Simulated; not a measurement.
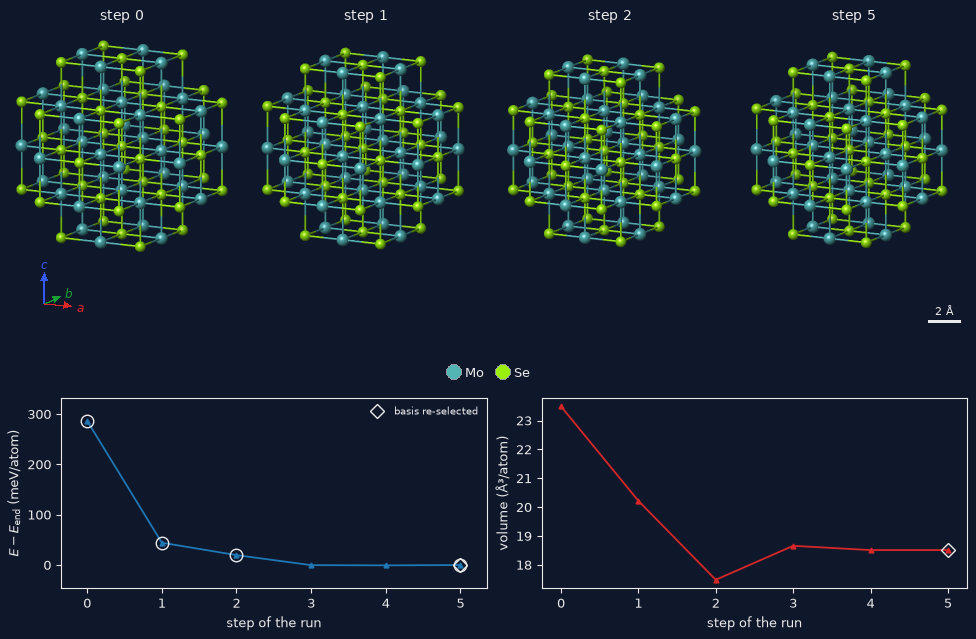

Frames of a relaxation of crystalline MoSe (built on the rock salt type), marked on the history of the run. Style: ball-and-stick. Shown: the conventional cell (4 times the calculation's cell), from a free direction. Lengths and directions refer to the drawn axes.

Case: no spin polarisation.

Theory: DFT PBE+U, scalar-relativistic, plane waves, PAW.

The input:
```yaml
crystal:
  lattice:
    - [0.0, 2.8639245983, 2.8639245983]
    - [2.8639245983, 0.0, 2.8639245983]
    - [2.8639245983, 2.8639245983, 0.0]
  atoms:
    - { symbol: Mo, position: [0.0, 0.0, 0.0] }
    - { symbol: Se, position: [0.5, 0.5, 0.5] }
basis:
  ecutwfc: 420
kpoints:
  mp_grid: { grid: [12, 12, 12] }
hamiltonian:
  xc: pbe
  hubbard: { sites: [{ species: Mo, l: d, u_eff: 4.38 }] }
scf:
  occupations: { method: gaussian, width: 0.1 }
output:
  forces: true
  stress: true
  eigenvalues: true
relax:
  adjacent_minimum: "off"
  f_tol: 0.01
  max_steps: 60
  cell: { stress_tol: 0.05 }
```

Command:
```bash
dft run input.yaml --threads 1 --pin off --max-ram 2560MiB --backend cpu --events-out ev --progress --plain --runs-dir out
```

What happens along the run?

Answer. After 4 accepted moves (5 points after the start) the energy has fallen by 287 meV per atom. All forces vanish by symmetry, so only the cell relaxes. Pressure: −14.65 GPa at the start and −0.03 GPa at the end. The SCF was repeated once at an unchanged geometry on a basis and grid sized afresh for the cell, which shifted the energy by 0.6 meV per atom at most. The atoms keep their places relative to the cell (all moves are under 0.005 Å). The drawn cell changes as follows: a = b = c 5.728 → 5.291 Å (−7.6 %); the volume changes by −21.2 %. Some distances before and after: Mo1–Se2 2.864 → 2.645 Å. The space group stays Fm-3m (No. 225). Energy changes below include the shifts from bases selected anew. From step 0 to 1: volume −13.9 %, energy −242 meV per atom. From step 1 to 2: volume −13.5 %, energy −24.7 meV per atom. From step 2 to 5: volume +5.9 %, energy −19.7 meV per atom.

Cost: the PBE+U cell relaxation behind this (2 atoms in its input) took 58 s on one thread of Intel Xeon at 2.5 GHz (Skylake/Cascade Lake), with a peak memory of 0.47 GiB. The host was shared, and the program was a development build.
